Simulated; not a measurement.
**Geometry relaxation, with input and output: GeHBrCl2F2**

System: GeHBrCl2F2.
Method: RKS PBE-D4/def2-SVP.

The input holds or restrains some coordinates. It belongs to a series of runs on one base structure; here: pulled along the bonds that form and break, towards end B. Figures and captions count atoms from 1; the log counts them from 0 in places.

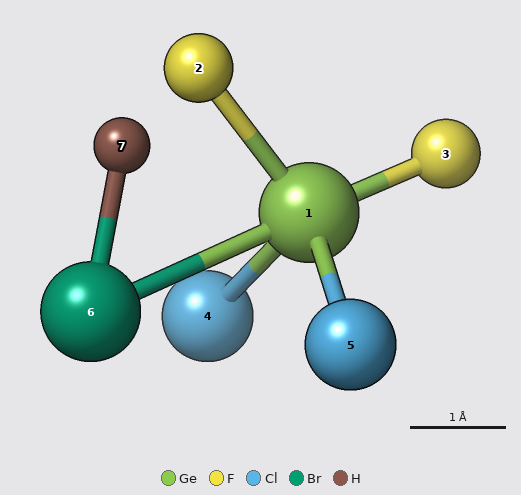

**Figure 1.** The structure as given in the input (ball-and-stick view, seen at a tilt; atoms are numbered from 1 in the order of the input). Sticks mark near contacts.

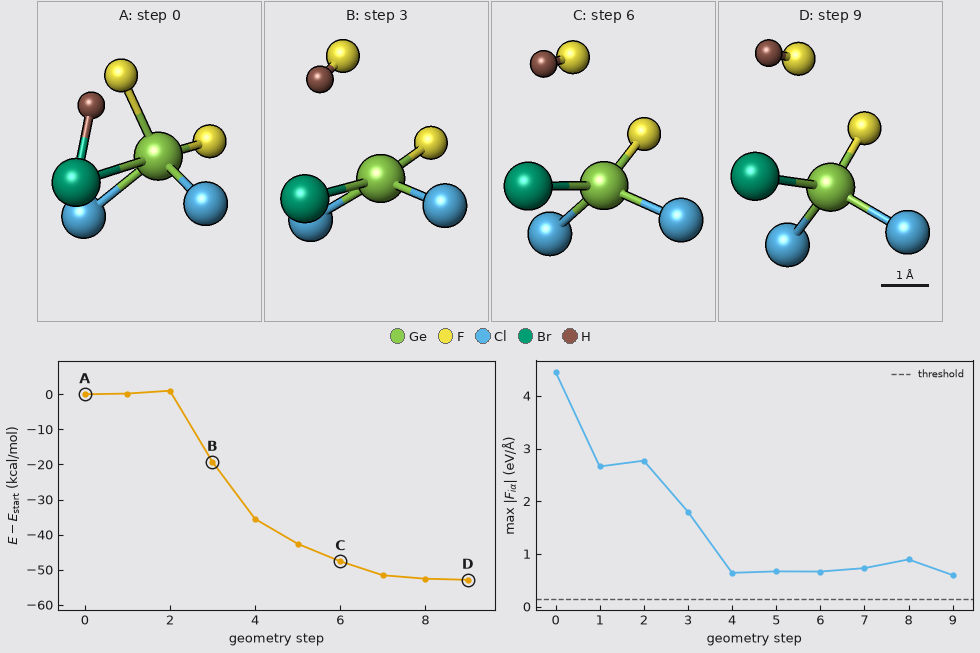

**Figure 2.** Frames of the restrained relaxation (ball-and-stick view, seen at a tilt) above the curves, on which the letters mark them (the first geometry is step 0 here and step 1 in the log).

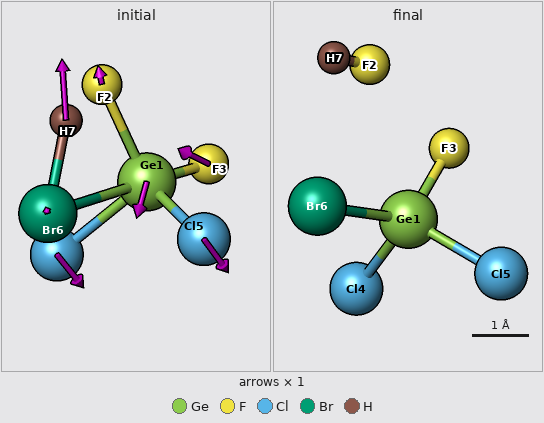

**Figure 3.** Before (left) and after (right) the restrained relaxation, at one scale (ball-and-stick view, seen at a tilt). The pink arrows give the displacements, at true length. After 9 geometry steps the energy has fallen by 52.9 kcal/mol. Largest force component: 4.5 eV/Å at the start, 0.6 eV/Å at the end. H7 moves most after the best rigid fit: 1.13 Å. Largest moves by element: H 1.13 Å, Cl 0.89 Å, F 0.85 Å, Ge 0.75 Å, Br 0.14 Å. Among the contacts that change: Br6–H7 1.778 → 2.748 Å, Ge1–F2 2.030 → 2.891 Å, Ge1–Br6 2.700 → 2.379 Å, F2–H7 1.187 → 0.931 Å. Bonds break: Br6–H7 (1.78 → 2.75 Å), Ge1–F2 (2.03 → 2.89 Å). Among the angles that change: F3–Ge1–Br6 178.9° → 126.9°, Cl4–Ge1–Br6 70.0° → 104.9°, F3–Ge1–Cl4 109.5° → 103.9°. (Atoms are counted from 1 in the order of the input.)

The input that produced these results follows, with the program's output.

The input:
```yaml
crystal:
  periodic: [false, false, false]
  atoms:
    - { symbol: Ge, position_ang: [0.0, 0.0, 0.0] }
    - { symbol: F, position_ang: [0.0, 0.0, 2.03] }
    - { symbol: F, position_ang: [1.5842, 0.0, -0.5594] }
    - { symbol: Cl, position_ang: [-1.0456, 1.8115, -0.7393] }
    - { symbol: Cl, position_ang: [-1.0456, -1.8115, -0.7393] }
    - { symbol: Br, position_ang: [-2.5623, 0.0, 0.8514] }
    - { symbol: H, position_ang: [-1.1858, 0.0, 1.9769] }
basis:
  gaussian: { orbitals: def2-SVP }
hamiltonian:
  xc: pbe
  dispersion: d4
relax:
  f_tol: 0.15
  max_steps: 25
  restrain:
    - { distance: [0, 5], at: 2.4, k: 30.0 }
    - { distance: [6, 1], at: 0.92, k: 30.0 }
    - { distance: [0, 1], at: 2.88, k: 30.0 }
    - { distance: [6, 5], at: 2.75, k: 30.0 }
```

Launch command:
```bash
dft run input.yaml --threads 4 --pin off --max-ram 5120MiB --backend cpu --events-out ev --progress --plain --runs-dir out
```

The program's output:
```
The last accepted step is kept in [file] (removed where the run ends without a failure and the disk answers)
Engine: dft, aarch64-unknown-linux-gnu
Functional definition: PBE
  parameter kappa = 0.804
  parameter beta = 0.06672455060314922
  exchange = pbe_x(kappa = kappa, mu = beta*pi^2/3)
  correlation = pbe_c(beta = beta)
1440 factors; their error is unknown
mean field evaluation 1: about -156995.7097 eV, gradient 4.8e1 eV
mean field evaluation 2: about -156979.1232 eV, gradient 1.1e2 eV
mean field evaluation 4: about -156999.4534 eV, gradient 8.1e0 eV
mean field evaluation 8: about -156999.5766 eV, gradient 5.8e-2 eV
mean field evaluation 16: about -156999.4482 eV, gradient 8.3e-5 eV
mean field evaluation 32: about -156993.2764 eV, gradient 8.4e-1 eV
mean field -156999.44822850 eV, -5769.6233043490 hartree, gradient 1.9e-5 eV, S^2 0.000000; 4 other end points of the search recorded, 0 dependent functions left out
the calculation of the forces begins
reference -156999.44825947 eV, -5769.6233054873 hartree; 60, 60 occupied and 73, 73 virtual orbitals, 1440 factors
relax step   1: F+E_penalty+E_count = -156999.73037817 eV  Δ(F+E_penalty+E_count) = +0.000e0 eV  max|allowed force component| = 4.454e0 eV/Å  E_restraint = 27.42714849 eV  max|allowed force component, restraints' pulls added| = 2.985e1 eV/Å  Δτ_max = 0.0000 Å  (159 SCF iters, accepted)
  distance Ge 0 - Br 5 = 2.7000 Å
  distance H 6 - F 1 = 1.1870 Å
  distance Ge 0 - F 1 = 2.0300 Å
  distance H 6 - Br 5 = 1.7781 Å
these checks for a lower state are left out or cut short: starts, cluster_reference, orbital_swaps, neighbouring_geometries, increment
1440 factors; their error is unknown
mean field -156999.44291647 eV, -5769.6231091359 hartree, gradient 1.5e-5 eV, S^2 0.000000; 0 other end points of the search recorded, 0 dependent functions left out
[... from here on the field's lines of each further geometry are left out, up to the last ...]
relax step   2: F+E_penalty+E_count = -156999.72112899 eV  Δ(F+E_penalty+E_count) = +9.249e-3 eV  max|allowed force component| = 2.659e0 eV/Å  E_restraint = 12.49371470 eV  max|allowed force component, restraints' pulls added| = 1.909e1 eV/Å  Δτ_max = 0.1948 Å  (36 SCF iters, accepted)
relax step   3: F+E_penalty+E_count = -156999.68646027 eV  Δ(F+E_penalty+E_count) = +3.467e-2 eV  max|allowed force component| = 2.769e0 eV/Å  E_restraint = 3.54362216 eV  max|allowed force component, restraints' pulls added| = 8.498e0 eV/Å  Δτ_max = 0.1947 Å  (34 SCF iters, accepted)
relax step   4: F+E_penalty+E_count = -157000.56562744 eV  Δ(F+E_penalty+E_count) = -8.792e-1 eV  max|allowed force component| = 1.801e0 eV/Å  E_restraint = 0.20527359 eV  max|allowed force component, restraints' pulls added| = 2.104e0 eV/Å  Δτ_max = 0.1926 Å  (34 SCF iters, accepted)
relax step   5: F+E_penalty+E_count = -157001.27024113 eV  Δ(F+E_penalty+E_count) = -7.046e-1 eV  max|allowed force component| = 6.412e-1 eV/Å  E_restraint = 0.02737707 eV  max|allowed force component, restraints' pulls added| = 1.673e0 eV/Å  Δτ_max = 0.1945 Å  (32 SCF iters, accepted)
relax step   6: F+E_penalty+E_count = -157001.57726911 eV  Δ(F+E_penalty+E_count) = -3.070e-1 eV  max|allowed force component| = 6.691e-1 eV/Å  E_restraint = 0.01209360 eV  max|allowed force component, restraints' pulls added| = 9.166e-1 eV/Å  Δτ_max = 0.2000 Å  (31 SCF iters, accepted)
relax step   7: F+E_penalty+E_count = -157001.79420303 eV  Δ(F+E_penalty+E_count) = -2.169e-1 eV  max|allowed force component| = 6.657e-1 eV/Å  E_restraint = 0.00710626 eV  max|allowed force component, restraints' pulls added| = 6.110e-1 eV/Å  Δτ_max = 0.1950 Å  (32 SCF iters, accepted)
relax step   8: F+E_penalty+E_count = -157001.96605560 eV  Δ(F+E_penalty+E_count) = -1.719e-1 eV  max|allowed force component| = 7.306e-1 eV/Å  E_restraint = 0.00904556 eV  max|allowed force component, restraints' pulls added| = 6.996e-1 eV/Å  Δτ_max = 0.1931 Å  (31 SCF iters, accepted)
relax step   9: F+E_penalty+E_count = -157002.00926396 eV  Δ(F+E_penalty+E_count) = -4.321e-2 eV  max|allowed force component| = 8.953e-1 eV/Å  E_restraint = 0.00840629 eV  max|allowed force component, restraints' pulls added| = 3.844e-1 eV/Å  Δτ_max = 0.1400 Å  (32 SCF iters, accepted)
the calculation of the forces begins
reference -157001.76159203 eV, -5769.7083188909 hartree; 60, 60 occupied and 73, 73 virtual orbitals, 1440 factors
relax step  10: F+E_penalty+E_count = -157002.02300742 eV  Δ(F+E_penalty+E_count) = -1.374e-2 eV  max|allowed force component| = 5.990e-1 eV/Å  E_restraint = 0.01041091 eV  max|allowed force component, restraints' pulls added| = 4.592e-2 eV/Å  Δτ_max = 0.0613 Å  (26 SCF iters, accepted)
  distance Ge 0 - Br 5 = 2.3786 Å
  distance H 6 - F 1 = 0.9311 Å
  distance Ge 0 - F 1 = 2.8905 Å
  distance H 6 - Br 5 = 2.7482 Å
1440 factors; their error is unknown
mean field evaluation 128: about -157001.7616 eV, gradient 4.4e-5 eV
mean field -157001.76156070 eV, -5769.7083177395 hartree, gradient 4.7e-5 eV, S^2 0.000000; 1 other end points of the search recorded, 0 dependent functions left out
the calculation of the forces begins
reference -157001.76159203 eV, -5769.7083188909 hartree; 60, 60 occupied and 73, 73 virtual orbitals, 1440 factors
Total energy: -157002.02303875 eV, -5769.7179268806 hartree
Atom 0 at    -0.607714     0.000094    -0.412878 Å, force    -0.598976    -0.005534     0.022123 eV/Å
Atom 1 at     0.070262    -0.003113     2.397028 Å, force     0.339238    -0.001404     0.152828 eV/Å
Atom 2 at     1.041720     0.000123     0.122643 Å, force    -0.007243     0.001115     0.019088 eV/Å
Atom 3 at    -0.766821     1.783715    -1.600171 Å, force    -0.003007     0.003179     0.006819 eV/Å
Atom 4 at    -0.766555    -1.783889    -1.599926 Å, force    -0.002048    -0.001091     0.006404 eV/Å
Atom 5 at    -2.553584    -0.001394     0.955110 Å, force     0.560029     0.002765    -0.321148 eV/Å
Atom 6 at    -0.672408     0.004464     2.958494 Å, force    -0.287992     0.000970     0.113886 eV/Å
Dipole moment:    -0.342115     0.002980     0.325751 e Å
```

Trajectory as extended XYZ (Å, eV, eV/Å), 10 frames, from step=1 to step=10:
```
7
Properties=species:S:1:pos:R:3:forces:R:3 step=1 energy=-156999.73038
Ge    0.0000    0.0000    0.0000   -4.4544   0.0000   0.0918
F     0.0000    0.0000    2.0300    0.6244   0.0000  -0.9981
F     1.5842    0.0000   -0.5594    1.6355   0.0000   0.0256
Cl   -1.0456    1.8115   -0.7393    2.1583   0.6042  -0.8030
Cl   -1.0456   -1.8115   -0.7393    2.1583  -0.6042  -0.8030
Br   -2.5623    0.0000    0.8514   -1.3944   0.0000   3.0773
H    -1.1858    0.0000    1.9769   -0.7279   0.0000  -0.5906
7
Properties=species:S:1:pos:R:3:forces:R:3 step=2 energy=-156999.72113
Ge   -0.1009    0.0000   -0.1203   -2.5576   0.0000   0.4435
F     0.0112    0.0000    2.1761   -1.0434   0.0000  -0.9609
F     1.5718    0.0000   -0.5508    0.1197   0.0000   0.4065
Cl   -1.0275    1.8306   -0.7563    1.8070   1.3244  -1.1907
Cl   -1.0275   -1.8306   -0.7563    1.8070  -1.3244  -1.1907
Br   -2.6438    0.0000    0.7235   -0.8796   0.0000   2.6593
H    -1.0385    0.0000    2.1043    0.7468   0.0000  -0.1671
7
Properties=species:S:1:pos:R:3:forces:R:3 step=3 energy=-156999.68646
Ge   -0.2267    0.0000   -0.2450   -0.3166   0.0000   0.8099
F     0.0136    0.0000    2.3265    2.5359   0.0000  -0.4071
F     1.5442    0.0000   -0.5356   -1.4970   0.0000   0.5601
Cl   -1.0037    1.8641   -0.7820    1.4154   2.1496  -1.5062
Cl   -1.0037   -1.8641   -0.7820    1.4154  -2.1496  -1.5062
Br   -2.6856    0.0000    0.6043   -0.7842   0.0000   2.2110
H    -0.8933    0.0000    2.2341   -2.7690   0.0000  -0.1616
7
Properties=species:S:1:pos:R:3:forces:R:3 step=4 energy=-157000.56563
Ge   -0.4026    0.0000   -0.3234    0.2028   0.0000   0.3482
F     0.1008    0.0000    2.4586    1.3473   0.0000  -0.5256
F     1.4079    0.0000   -0.4929   -1.8009   0.0000   0.5142
Cl   -0.9119    1.9930   -0.8828    0.9540   0.8840  -0.8524
Cl   -0.9119   -1.9930   -0.8828    0.9540  -0.8840  -0.8524
Br   -2.7213    0.0000    0.5335    0.0086   0.0000   1.3276
H    -0.8159    0.0000    2.4102   -1.6658   0.0000   0.0404
7
Properties=species:S:1:pos:R:3:forces:R:3 step=5 energy=-157001.27024
Ge   -0.5254    0.0000   -0.3719   -0.2447   0.0000   0.2185
F     0.1385    0.0000    2.4199   -0.6412   0.0000  -0.3677
F     1.2385    0.0000   -0.3973   -0.5292   0.0000   0.4480
Cl   -0.7856    2.0574   -1.0042    0.2711  -0.0721  -0.4191
Cl   -0.7856   -2.0574   -1.0042    0.2711   0.0721  -0.4191
Br   -2.7328    0.0000    0.6220    0.5004   0.0000   0.5940
H    -0.8028    0.0000    2.5561    0.3725   0.0000  -0.0546
7
Properties=species:S:1:pos:R:3:forces:R:3 step=6 energy=-157001.57727
Ge   -0.5564   -0.0002   -0.3628   -0.2915  -0.0044  -0.0458
F     0.1228   -0.0083    2.4334   -0.1211   0.0052  -0.3059
F     1.1951    0.0016   -0.2841   -0.2900  -0.0025   0.5625
Cl   -0.7673    1.9888   -1.1910    0.0452  -0.1597  -0.2685
Cl   -0.7661   -1.9893   -1.1913    0.0478   0.1632  -0.2675
Br   -2.6991   -0.0010    0.7338    0.6691   0.0025   0.3667
H    -0.7842    0.0084    2.6823   -0.0595  -0.0044  -0.0416
7
Properties=species:S:1:pos:R:3:forces:R:3 step=7 energy=-157001.79420
Ge   -0.5846   -0.0003   -0.3881   -0.0052   0.0001   0.1510
F     0.1372   -0.0039    2.3994   -0.0688   0.0014  -0.1321
F     1.1511    0.0005   -0.0942   -0.6110  -0.0006   0.2413
Cl   -0.7768    1.9462   -1.3101    0.0607  -0.2372  -0.2232
Cl   -0.7760   -1.9465   -1.3104    0.0611   0.2367  -0.2235
Br   -2.6674   -0.0007    0.7882    0.6657   0.0011   0.2081
H    -0.7386    0.0047    2.7355   -0.1025  -0.0015  -0.0216
7
Properties=species:S:1:pos:R:3:forces:R:3 step=8 energy=-157001.96606
Ge   -0.6064   -0.0004   -0.3883   -0.0842   0.0014   0.0506
F     0.1313   -0.0025    2.3957   -0.1034   0.0009   0.1362
F     1.0905    0.0004    0.0609   -0.5358  -0.0006  -0.0164
Cl   -0.7713    1.8555   -1.4804    0.0171  -0.2115  -0.0297
Cl   -0.7706   -1.8560   -1.4805    0.0173   0.2106  -0.0298
Br   -2.6279   -0.0005    0.8844    0.7306   0.0005  -0.0712
H    -0.7008    0.0036    2.8285   -0.0415  -0.0013  -0.0397
7
Properties=species:S:1:pos:R:3:forces:R:3 step=9 energy=-157002.00926
Ge   -0.6137   -0.0003   -0.4192   -0.8953   0.0011   0.1772
F     0.0952    0.0043    2.3796    0.3492   0.0031   0.2044
F     1.0038   -0.0005    0.1709    0.3844  -0.0008  -0.0847
Cl   -0.7614    1.7809   -1.5922   -0.0025   0.1302  -0.1056
Cl   -0.7616   -1.7819   -1.5915   -0.0032  -0.1301  -0.1051
Br   -2.5614    0.0005    0.9477    0.5748  -0.0016  -0.3103
H    -0.6560   -0.0030    2.9251   -0.4075  -0.0020   0.2241
7
Properties=species:S:1:pos:R:3:forces:R:3 step=10 energy=-157002.02301
Ge   -0.6077    0.0001   -0.4129   -0.5990  -0.0055   0.0221
F     0.0703   -0.0031    2.3970    0.3392  -0.0014   0.1528
F     1.0417    0.0001    0.1226   -0.0072   0.0011   0.0191
Cl   -0.7668    1.7837   -1.6002   -0.0030   0.0032   0.0068
Cl   -0.7666   -1.7839   -1.5999   -0.0020  -0.0011   0.0064
Br   -2.5536   -0.0014    0.9551    0.5600   0.0028  -0.3211
H    -0.6724    0.0045    2.9585   -0.2880   0.0010   0.1139
```

Results in brief:

```csv
quantity,value
outcome,converged under the restraints of the input
total energy,−157002.0230 eV
mean-field energy,−157001.7616 eV
"largest force (length of the vector) at the end, held atoms and coordinates included",0.646 eV/Å
hardware,"4 threads of Arm Neoverse V1, 24 GiB of memory available, shared host"
wall time,23 s (CPU time 86 s)
peak memory,0.23 GiB
```
